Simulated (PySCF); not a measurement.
# C5H9FSi: what the fields show

```xyz
16

F     2.7856    0.5708   -1.3048
C     1.9485    0.4945   -0.2158
Si    1.6806   -1.1506    0.6858
C     0.5816   -0.1329   -0.4839
C    -0.6361    0.6187   -0.0374
C    -1.9574    0.3677   -0.7007
C    -1.7326   -0.0890    0.7071
H     1.9607    1.4548    0.2921
H     2.3406   -2.3182    0.1408
H     1.4304   -1.0470    2.1097
H     0.5003   -0.5109   -1.4994
H    -0.4331    1.6388    0.2696
H    -1.9968   -0.3829   -1.4757
H    -2.6190    1.2033   -0.8734
H    -2.2404    0.4310    1.5050
H    -1.6127   -1.1481    0.8811
```

Geometry: GFN2-xTB.

These are results of PBE0/pcSseg-1, SCF density, gas phase, non-relativistic in PySCF, not measurements.

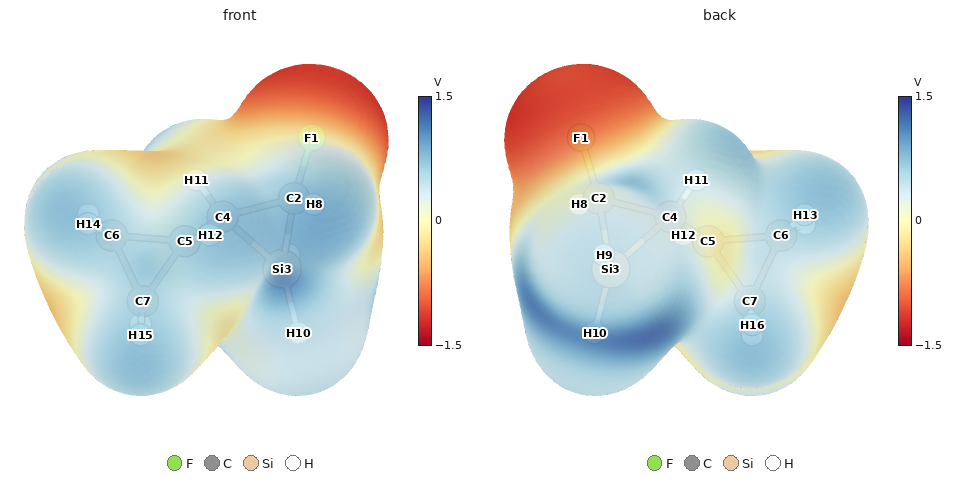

Figure 1. The molecular electrostatic potential painted on the density surface at 0.002 e/bohr³, seen from the front and from behind; red is negative and blue positive.

> Describe the electrostatic potential map.

The most negative region (about −1.2 V) lies over F1, the most positive (about +1.2 V) over Si3.

> What dipole moment does the calculation give?

Its dipole moment is 1.94 D.

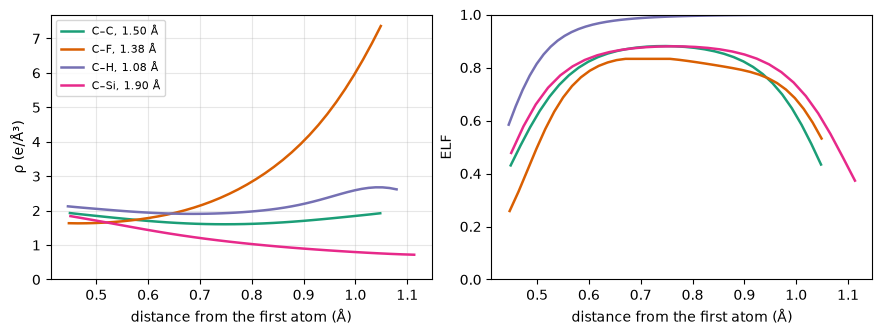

Figure 2. Total electron density and ELF along straight lines between neighbouring atoms. The curves leave out the atomic cores.

> What kind of bonding do the profiles show?

C–C (1.50 Å): ρ at the midpoint is about 1.6 e/Å³; the ELF peaks at about 0.90 between the atoms (a covalent bond).
C–F (1.38 Å): ρ is about 2.1 e/Å³ halfway, with its minimum of 1.6 e/Å³ about 0.5 Å from C; the ELF peaks at about 0.85 between the atoms, as expected for a polar covalent bond.
C–H (1.08 Å): the density is about 2 e/Å³ at the midpoint; the ELF climbs to about 1 towards the hydrogen, as it does in any bond to H; an ordinary covalent bond to hydrogen.
C–Si (1.90 Å): ρ at the midpoint is about 0.85 e/Å³; the ELF peaks at about 0.90 between the atoms; localised, covalent bonding.

The PBE0/pcSseg-1 NMR shielding run behind this (16 atoms in its input) needed 21 s of wall time on one thread of Arm Neoverse V2, with a peak memory of 0.84 GiB. The host was shared with other jobs, which can slow a run.
